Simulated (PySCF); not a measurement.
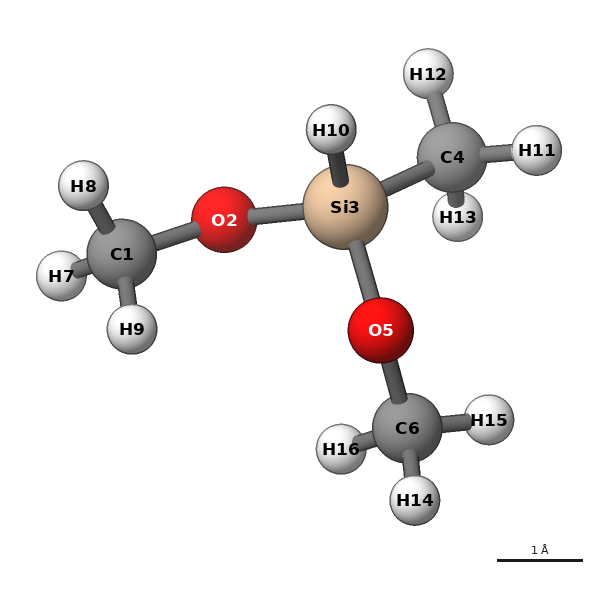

The computed structure is the end point of a PBE0-D3(BJ)/def2-SVP optimisation. No frequency run is at hand to confirm it as a minimum.

Question: How are the neighbours of atom 2 arranged?

Answer: O2 has 2 neighbours (C1 at 1.40, Si3 at 1.66 Å); the arrangement is bent.

Question: What is the geometry at Si3?

Answer: Si3 has 4 neighbours (O2 at 1.66, C4 at 1.86, O5 at 1.67, H10 at 1.49 Å); the arrangement is tetrahedral.

Question: How are the neighbours of atom 4 arranged?

Answer: C4 has 4 neighbours (Si3 at 1.86, H11 at 1.10, H12 at 1.10, H13 at 1.10 Å); the arrangement is tetrahedral.

Question: How are the neighbours of atom 6 arranged?

Answer: C6 has 4 neighbours (O5 at 1.40, H14 at 1.10, H15 at 1.11, H16 at 1.11 Å); the arrangement is tetrahedral.

Question: What is the dihedral angle C1–O2–Si3–C4?

Answer: 179° in size, that is anti.

Timing: the PBE0-D3(BJ)/def2-SVP geometry optimisation behind this (16 atoms in its input) took 47 s (wall time) on one thread (processor not recorded).
